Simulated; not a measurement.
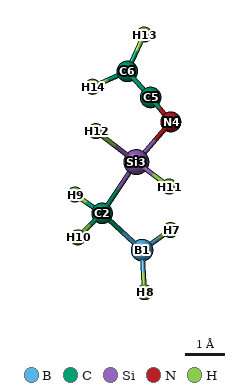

This is the input geometry for a relaxation of C₃H₈BNSi (coarse preliminary run). Style: ball-and-stick. Shown from a free direction.

The start comes from a force field.

All numbers below come from an electronic-structure code, RKS PBE-D4/def2-SVP.

Input
```yaml
crystal:
  periodic: [false, false, false]
  atoms:
    - {symbol: B, position_ang: [-0.101300, -2.262500, 0.087200]}
    - {symbol: C, position_ang: [0.859000, -1.095900, 0.553300]}
    - {symbol: Si, position_ang: [1.129200, 0.130500, -0.843100]}
    - {symbol: N, position_ang: [-0.299500, 0.939500, -1.285300]}
    - {symbol: C, position_ang: [-1.021600, 1.588900, -0.436400]}
    - {symbol: C, position_ang: [-1.690200, 2.294300, 0.466800]}
    - {symbol: H, position_ang: [-1.222300, -1.926200, -0.243700]}
    - {symbol: H, position_ang: [0.224200, -3.333100, 0.054900]}
    - {symbol: H, position_ang: [0.441200, -0.544700, 1.472400]}
    - {symbol: H, position_ang: [1.829100, -1.559100, 0.865500]}
    - {symbol: H, position_ang: [1.700900, -0.574300, -1.976800]}
    - {symbol: H, position_ang: [2.144700, 1.151600, -0.360300]}
    - {symbol: H, position_ang: [-2.354500, 3.138600, 0.142900]}
    - {symbol: H, position_ang: [-1.651900, 2.023100, 1.531500]}
basis:
  gaussian: {orbitals: def2-SVP}
hamiltonian: {xc: pbe, dispersion: d4}
relax: {f_tol: 0.03, max_steps: 200}
```

Run as
```bash
dft run in.yaml --threads 4 --pin off --events-out ev --progress --plain --max-ram 10444MiB
```

> Predict the outcome.

After 30 accepted moves (35 points after the start) the energy has fallen by 0.968 eV. The largest force component goes from 4 to 0.02 eV/Å. The line search rejected the trial steps at points 6, 13, 17, 19, 23 of the run, counted from 0. The forces were under the threshold at step 31 (counted from 0), but the run went on from there. The atom that moves furthest after the best rigid fit is H7 (1.23 Å). Largest moves by element: H 1.23 Å, N 0.92 Å, C 0.58 Å, Si 0.38 Å, B 0.09 Å. Near-neighbour distances that change, for instance: B1–H8 1.119 → 1.220 Å, Si3–N4 1.700 → 1.769 Å, N4–C5 1.290 → 1.225 Å, Si3–H11 1.452 → 1.499 Å. Among the angles between lasting bonds that change: Si3–N4–C5 122.6° → 139.2°, B1–C2–Si3 110.5° → 103.1°, Si3–C2–H10 110.7° → 103.5°. Among other motions, groups turn about Si3–N4 by about 70°, B1–C2 by about 40°, C2–Si3 by about 25°. Cost: 57 s on 4 threads of Arm Neoverse V1, on a shared host.

History of the run:

```csv
step,"E − E(0), eV","largest force component, eV/Å",note
0,0.0000,4.0143,
1,-0.5539,1.4877,
2,-0.7158,0.7955,
3,-0.8164,0.3961,
4,-0.8685,0.2780,
5,-0.8869,0.2804,
6,-0.8858,0.5292,rejected
7,-0.9045,0.2108,
8,-0.9173,0.1222,
9,-0.9256,0.1853,
10,-0.9310,0.0889,
11,-0.9360,0.1102,
13,-0.9328,0.4613,rejected
14,-0.9456,0.1073,
15,-0.9522,0.1256,
17,-0.9555,0.4137,rejected
18,-0.9595,0.1353,
19,-0.9591,0.1426,rejected
21,-0.9634,0.0491,
22,-0.9645,0.0709,
23,-0.9643,0.0952,rejected
24,-0.9654,0.0373,
26,-0.9666,0.0508,
27,-0.9668,0.0702,
28,-0.9672,0.0718,
30,-0.9675,0.0385,
31,-0.9677,0.0293,
32,-0.9679,0.0628,
34,-0.9682,0.0180,
35,-0.9682,0.0195,
```

Final geometry:

```xyz
14

B    -0.0879   -2.2138    0.1662
C     1.2567   -1.5187    0.5230
Si    1.1817    0.0943   -0.4661
N    -0.5150    0.5958   -0.4543
C    -1.1885    1.5820   -0.1824
C    -1.9732    2.6150    0.0949
H    -1.0269   -2.2056    0.9394
H    -0.2247   -2.7602   -0.9155
H     1.4033   -1.2717    1.5940
H     2.1538   -2.0328    0.1135
H     1.5200   -0.1529   -1.9058
H     2.0985    1.1495    0.1029
H    -2.2319    3.3414   -0.6887
H    -2.3789    2.7484    1.1078
```

After the run, drawn alike:

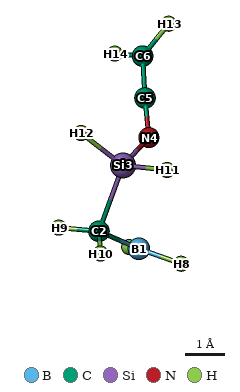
